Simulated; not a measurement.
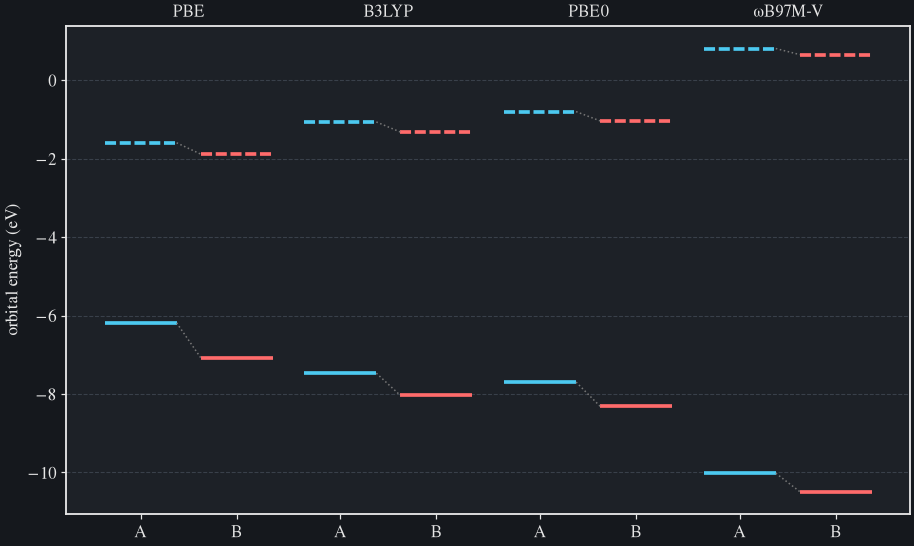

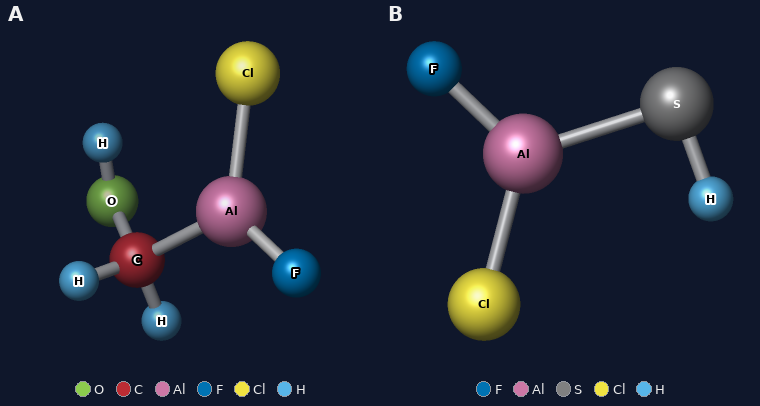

One change: A, CH₃AlClFO (SMILES O[CH2][Al]([F])[Cl]), becomes B, AlHSClF (SMILES [F][Al]([SH])[Cl]). CH₃O (bound through C) on Al is replaced by SH. HOMO (solid) and LUMO (dashed) computed in def2-TZVPP at PBE0-D4/def2-TZVP geometries, both minima by their frequencies, gas phase. Empty levels above zero depend strongly on the basis.

What does the change do to HOMO and LUMO?

PBE: the HOMO falls by 0.88 eV, the LUMO falls by 0.29 eV, and the separation goes from 4.59 to 5.19 eV. B3LYP: the HOMO falls by 0.57 eV, the LUMO falls by 0.26 eV, and the separation goes from 6.40 to 6.71 eV. PBE0: the HOMO falls by 0.62 eV, the LUMO falls by 0.24 eV, and the separation goes from 6.89 to 7.27 eV. ωB97M-V: the HOMO falls by 0.47 eV, the LUMO falls by 0.15 eV, and the separation goes from 10.83 to 11.14 eV.

Do the functionals agree on the effect?

They agree on the direction for both levels; the HOMO shift lies between −0.88 and −0.47 eV and the LUMO shift between −0.29 and −0.15 eV, while the separations themselves differ by up to 6.2 eV between functionals.

Known limits of this run: one conformer of each flexible molecule.
